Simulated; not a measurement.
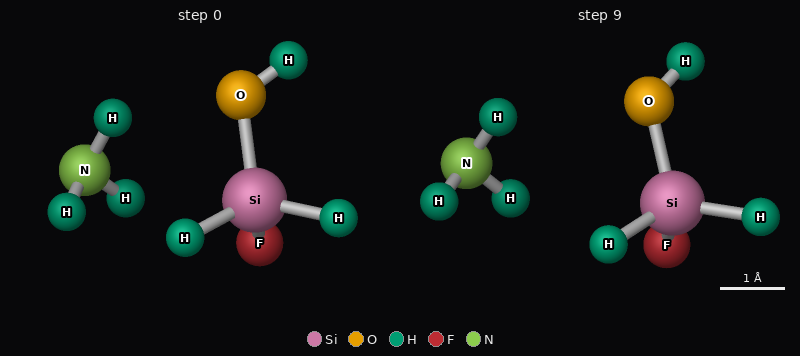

The structure of SiNH6OF before (left) and after (right) a relaxation, at one scale.

A ball-and-stick model, seen at a tilt.

The run was meant to prepare an end point of a later path (reaction) calculation, from a guessed geometry; whether the relaxed structure still is that end point isn't judged here.

The calculation used RHF/def2-SVP. Settings: no spin polarisation; force threshold 0.03 eV/Å; at most 50 steps.

> What changed between the two?

The energy falls by 17.9 kJ/mol in 9 geometry steps. The largest force component goes from 0.95 to 0.0065 eV/Å. An H atom moves most after the best rigid fit: 0.53 Å. Largest moves by element: H 0.53 Å, N 0.39 Å, Si 0.33 Å, O 0.25 Å, F 0.20 Å. Near-neighbour distances that change, for instance: O–Si 1.656 → 1.634 Å, H–N 1.024 → 1.005 Å, H–Si 1.459 → 1.464 Å, H–N 1.001 → 1.005 Å. Bond angles that change, for instance: Si–O–H 119.1° → 122.0°, H–N–H 109.9° → 107.2°, O–Si–H 109.2° → 111.6°.

Limits of the set-up: the start holds two separate molecules, 2.2 Å apart at their closest, whose relative position is a soft coordinate and is computed without a dispersion correction; Hartree-Fock leaves out electron correlation.

Run time: the run behind this (10 atoms in its input) took 17 s (wall time) on one thread of Arm Neoverse V2, with a peak memory of 0.16 GiB. Launch command: `dft run input.yaml --threads 1 --pin off --max-ram 2048MiB --backend cpu --events-out ev --progress --plain --runs-dir out`. The host was shared with other jobs. The program was a development build.
